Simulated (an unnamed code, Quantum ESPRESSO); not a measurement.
# AlIn (Fm-3m): faulty phonon inputs

Aim: a sound run on AlIn (Fm-3m), then inputs with one fault each.

Calculated with Quantum ESPRESSO 7.5; DFT PBE, scalar-relativistic, plane waves, JTH PAW pseudopotentials.

The structure was built from a prototype and need not be the compound's stable phase.

## (1) The starting structure

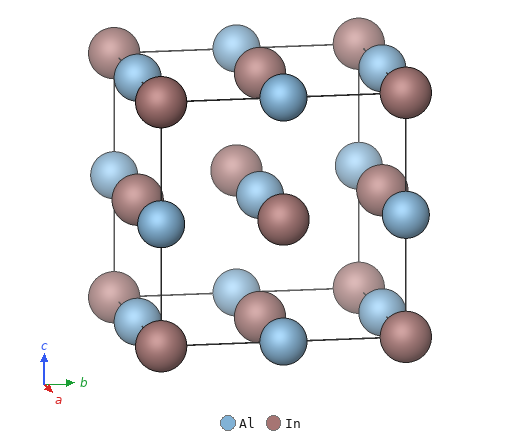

Start, viewed slightly off an axis; aluminium light blue, indium brown. This picture shows the conventional cell, with its axes. Some periodic images of atoms are drawn too.

## (2) Ground state

The response is built on this ground state, so it is converged far tighter than an energy would need. Occupations are smeared.

scf.in reads:

```
&CONTROL
  calculation = 'scf'
  prefix      = 'x'
  outdir      = './tmp'
  pseudo_dir  = './pseudo'
  tprnfor     = .true.
  tstress     = .true.
/
&SYSTEM
  ibrav       = 2
  celldm(1)   = 10.90481
  nat         = 2
  ntyp        = 2
  ecutwfc     = 40.0
  ecutrho     = 200.0
  occupations = 'smearing'
  smearing    = 'mv'
  degauss     = 0.02
/
&ELECTRONS
  conv_thr         = 1.0d-12
  mixing_beta      = 0.7
  electron_maxstep = 100
/
ATOMIC_SPECIES
 Al     26.9815  Al.upf
 In    114.8180  In.upf
ATOMIC_POSITIONS crystal
 Al     0.500000000   0.500000000   0.500000000
 In     0.000000000   0.000000000   0.000000000
K_POINTS automatic
 12 12 12 0 0 0
```

The run is started by

```sh
> OMP_NUM_THREADS=1 mpirun -n 4 pw.x -nk 4 -in scf.in > scf.out
```

The program printed:

```text
[banners, grids, parts of the stress and lines that vanish by symmetry left out]
Program PWSCF v.7.5
     file Al.upf: wavefunction(s)  3S 0S 3P 0P renormalized
     file In.upf: wavefunction(s)  0S 5P 0P 4D 0D renormalized
[...]
kinetic-energy cutoff     =      40.0000  Ry
     charge density cutoff     =     200.0000  Ry
     scf convergence threshold =      1.0E-12
[...]
Exchange-correlation= SLA PW PBX PBC
                           (   1   4   3   4   0   0   0)
[...]
48 Sym. Ops., with inversion, found
[...]
number of k points=    72  Marzari-Vanderbilt smearing, width (Ry)=  0.0200
[...]
End of self-consistent calculation
[...]
the Fermi energy is     7.4548 ev
!    total energy              =    -450.21798078 Ry
[...]
convergence has been achieved in  13 iterations
[...]
atom    1 type  1   force =     0.00000000    0.00000000   -0.00000000
     atom    2 type  2   force =    -0.00000000   -0.00000000   -0.00000000
     Total force =     0.000000     Total SCF correction =     0.000000
[...]
total   stress  (Ry/bohr**3)                   (kbar)     P=        1.50
[...]
XML data file, charge density, pseudopotentials, collected wavefunctions

   JOB DONE.
```

Wall time 6.7 s (4 MPI ranks of Arm Neoverse V2, shared host); 26 s of CPU time.

Read from the output:

```yaml
volume_per_atom: 24.02 Å³
pressure: 0.15 GPa
gap_on_the_k_mesh: 0 eV
```

The cell stands at 0.15 GPa, close enough for phonons.

## (3) Linear response at Γ

At q = 0 one unit cell holds all displacements; symmetry groups them into irreducible representations that are solved one by one. With smeared occupations no response to a homogeneous field can be asked.

ph.in reads:

```
phonons
&INPUTPH
  prefix       = 'x'
  outdir       = './tmp'
  fildyn       = 'g.dyn'
  tr2_ph       = 1.0d-18
  alpha_mix(1) = 0.4
  nmix_ph      = 8
/
0.000000000 0.000000000 0.000000000
```

The run is started by

```sh
> OMP_NUM_THREADS=1 mpirun -n 4 ph.x -nk 4 -in ph.in > ph.out
```

The program printed:

```text
[banners, grids, parts of the stress and lines that vanish by symmetry left out]
[banner, memory and clock lines left out]
Program PHONON v.7.5

     ./tmp/x.save/

     file Al.upf: wavefunction(s)  3S 0S 3P 0P renormalized
     file In.upf: wavefunction(s)  0S 5P 0P 4D 0D renormalized

     IMPORTANT: XC functional enforced from input :
     Exchange-correlation= PBE
                           (   1   4   3   4   0   0   0)
     Any further DFT definition will be discarded
     Please, verify this is what you really want

     G-vector sticks info

     Check: negative core charge=   -0.000006

     negative rho (up, down):  1.146E-03 0.000E+00
     Reading collected, re-writing distributed wavefunctions in ./tmp/

     Number and degeneracy of irreps per q-point
       N         xq(1)         xq(2)         xq(3)   N irreps
       1   0.000000000   0.000000000   0.000000000       2
        3   3

     Calculation of q =    0.0000000   0.0000000   0.0000000

     phonons

     bravais-lattice index     =            2
     lattice parameter (alat)  =      10.9048  a.u.
     unit-cell volume          =     324.1860 (a.u.)^3
     number of atoms/cell      =            2
     number of atomic types    =            2
     kinetic-energy cut-off    =      40.0000  Ry
     charge density cut-off    =     200.0000  Ry
     convergence threshold     =      1.0E-18
     beta                      =       0.4000
     number of iterations used =            8
     Exchange-correlation= PBE
                           (   1   4   3   4   0   0   0)

     celldm(1)=   10.90481  celldm(2)=    0.00000  celldm(3)=    0.00000
     celldm(4)=    0.00000  celldm(5)=    0.00000  celldm(6)=    0.00000

     crystal axes: (cart. coord. in units of alat)
               a(1) = ( -0.5000  0.0000  0.5000 )
               a(2) = (  0.0000  0.5000  0.5000 )
               a(3) = ( -0.5000  0.5000  0.0000 )

     reciprocal axes: (cart. coord. in units 2 pi/alat)
               b(1) = ( -1.0000 -1.0000  1.0000 )
               b(2) = (  1.0000  1.0000  1.0000 )
               b(3) = ( -1.0000  1.0000 -1.0000 )

     Atoms inside the unit cell:

     Cartesian axes

     site n.  atom      mass           positions (alat units)
        1  Al     26.9815   tau(    1) = (   -0.50000    0.50000    0.50000  )
        2  In    114.8180   tau(    2) = (    0.00000    0.00000    0.00000  )

     Computing dynamical matrix for
                    q = (   0.0000000   0.0000000   0.0000000 )

     49 Sym.Ops. (with q -> -q+G )

     G cutoff =  602.4298  (  15473 G-vectors)     FFT grid: ( 36, 36, 36)
     G cutoff =  481.9439  (  11017 G-vectors)  smooth grid: ( 32, 32, 32)

     number of k points=    72  Marzari-Vanderbilt smearing, width (Ry)=  0.0200
                       cart. coord. in units 2pi/alat
        k(    1) = (   0.0000000   0.0000000   0.0000000), wk =   0.0011574
        k(    2) = (  -0.0833333   0.0833333  -0.0833333), wk =   0.0092593
        k(    3) = (  -0.1666667   0.1666667  -0.1666667), wk =   0.0092593
        [... further k-points left out ...]

     PseudoPot. # 1 for Al read from file:
     ./pseudo/Al.upf
     Pseudo is Projector augmented-wave + core cor, Zval =  3.0
     Shape of augmentation charge: SINC**2
     Using radial grid of  982 points,  4 beta functions with:
                l(1) =   0
                l(2) =   0
                l(3) =   1
                l(4) =   1
     Q(r) pseudized with 0 coefficients

     PseudoPot. # 2 for In read from file:
     ./pseudo/In.upf
     Pseudo is Projector augmented-wave + core cor, Zval = 13.0
     Shape of augmentation charge: BESSEL
     Using radial grid of 1088 points,  6 beta functions with:
                l(1) =   0
                l(2) =   0
                l(3) =   1
                l(4) =   1
                l(5) =   2
                l(6) =   2
     Q(r) pseudized with 0 coefficients

     Mode symmetry, O_h (m-3m)  point group:

     Atomic displacements:
     There are    2 irreducible representations

     Representation     1      3 modes -  To be done

     Representation     2      3 modes -  To be done

     Alpha used in Ewald sum =   2.0000

     negative rho (up, down):  1.146E-03 0.000E+00

     Representation #   1 modes #   1   2   3

     Self-consistent Calculation
      thresh= 1.000E-02 alpha_mix =  0.400 |ddv_scf|^2 =  2.972E-06
      thresh= 1.724E-04 alpha_mix =  0.400 |ddv_scf|^2 =  2.815E-07
      thresh= 5.306E-05 alpha_mix =  0.400 |ddv_scf|^2 =  1.034E-08
      thresh= 1.017E-05 alpha_mix =  0.400 |ddv_scf|^2 =  1.973E-10
      thresh= 1.405E-06 alpha_mix =  0.400 |ddv_scf|^2 =  9.208E-12
      thresh= 3.034E-07 alpha_mix =  0.400 |ddv_scf|^2 =  2.156E-12
      thresh= 1.468E-07 alpha_mix =  0.400 |ddv_scf|^2 =  5.976E-15
      thresh= 7.730E-09 alpha_mix =  0.400 |ddv_scf|^2 =  1.806E-16
      thresh= 1.344E-09 alpha_mix =  0.400 |ddv_scf|^2 =  8.343E-18
      thresh= 2.888E-10 alpha_mix =  0.400 |ddv_scf|^2 =  6.421E-21

     End of self-consistent calculation

     Convergence has been achieved

     Representation #   2 modes #   4   5   6

     Self-consistent Calculation
      thresh= 1.000E-02 alpha_mix =  0.400 |ddv_scf|^2 =  5.732E-09
      thresh= 7.571E-06 alpha_mix =  0.400 |ddv_scf|^2 =  8.121E-10
      thresh= 2.850E-06 alpha_mix =  0.400 |ddv_scf|^2 =  1.063E-10
      thresh= 1.031E-06 alpha_mix =  0.400 |ddv_scf|^2 =  2.342E-13
      thresh= 4.839E-08 alpha_mix =  0.400 |ddv_scf|^2 =  4.427E-14
      thresh= 2.104E-08 alpha_mix =  0.400 |ddv_scf|^2 =  1.866E-16
      thresh= 1.366E-09 alpha_mix =  0.400 |ddv_scf|^2 =  6.631E-18
      thresh= 2.575E-10 alpha_mix =  0.400 |ddv_scf|^2 =  8.560E-19

     End of self-consistent calculation

     Convergence has been achieved

     Number of q in the star =    1
     List of q in the star:
          1   0.000000000   0.000000000   0.000000000

     Diagonalizing the dynamical matrix

     q = (    0.000000000   0.000000000   0.000000000 )

 **************************************************************************
     freq (    1) =      -0.015072 [THz] =      -0.502759 [cm-1]
     freq (    2) =      -0.015072 [THz] =      -0.502759 [cm-1]
     freq (    3) =      -0.015072 [THz] =      -0.502759 [cm-1]
     freq (    4) =       5.971695 [THz] =     199.194315 [cm-1]
     freq (    5) =       5.971695 [THz] =     199.194315 [cm-1]
     freq (    6) =       5.971695 [THz] =     199.194315 [cm-1]
 **************************************************************************

     Mode symmetry, O_h (m-3m)  point group:

     freq (   1-   3) =         -0.5  [cm-1]   --> T_1u G_15  G_4- I
     freq (   4-   6) =        199.2  [cm-1]   --> T_1u G_15  G_4- I
```

Wall time 62 s (4 MPI ranks); 4.1 min of CPU time.

Read from the output:

```
largest acoustic frequency at the zone centre before the sum rule : -0.5 cm⁻¹
highest optical zone-centre mode (no LO-TO term)                  : 199.2 cm⁻¹
lowest optical zone-centre mode                                   : 199.2 cm⁻¹
```

The acoustic modes at Γ come out as far as 0.5 cm⁻¹ from zero, where they should vanish, a small numerical error.

## (4) Linear response at Γ: electron-phonon sums without their files

A fault is put into the input on purpose.

It starts from a fresh copy of the ground state of step 2.

ph.in reads:

```
phonons
&INPUTPH
  prefix          = 'x'
  outdir          = './tmp'
  fildyn          = 'b.dyn'
  tr2_ph          = 1.0d-18
  alpha_mix(1)    = 0.4
  nmix_ph         = 8
  electron_phonon = 'interpolated'
/
0.000000000 0.000000000 0.000000000
```

The program printed:

```text
[banner, memory and clock lines left out]
Program PHONON v.7.5

     ./tmp/x.save/

     file Al.upf: wavefunction(s)  3S 0S 3P 0P renormalized
     file In.upf: wavefunction(s)  0S 5P 0P 4D 0D renormalized

     IMPORTANT: XC functional enforced from input :
     Exchange-correlation= PBE
                           (   1   4   3   4   0   0   0)
     Any further DFT definition will be discarded
     Please, verify this is what you really want

     G-vector sticks info

     Check: negative core charge=   -0.000006

     negative rho (up, down):  1.146E-03 0.000E+00
     Reading collected, re-writing distributed wavefunctions in ./tmp/

 %%%%%%%%%%%%%%%%%%%%%%%%%%%%%%%%%%%%%%%%%%%%%%%%%%%%%%%%%%%%%%%%%%%%%%%%%%%%%%
     Error in routine phq_readin (1):
     El-ph needs a DeltaVscf file
 %%%%%%%%%%%%%%%%%%%%%%%%%%%%%%%%%%%%%%%%%%%%%%%%%%%%%%%%%%%%%%%%%%%%%%%%%%%%%%

     stopping ...
[abort message of the MPI launcher left out]
[abort message of the MPI launcher left out]
```

Wall time 1.1 s (4 MPI ranks).

The program refused the input: “Error in routine phq_readin (1)”.

The fault: electron-phonon sums without their files.

The sums need a metal and the stored change of the potential (fildvscf).

## (5) Results

```
Electron-phonon sums without their files (ph.x) : refused: Error in routine phq_readin (1)
```

**Reading.** An error message ends the chain for electron-phonon sums without their files.

[Host names and launcher messages were left out of these logs when they were recorded.]

[Logs are printed without paths, hosts, clocks, repeated set-up lines and the standing remarks that a program may print on its own settings, such as how far it seeks lower states.]

[Hosts, paths, dates, database ids (printed as entryN), source tags and the programs' standing remarks are cut or masked in the printed files.]
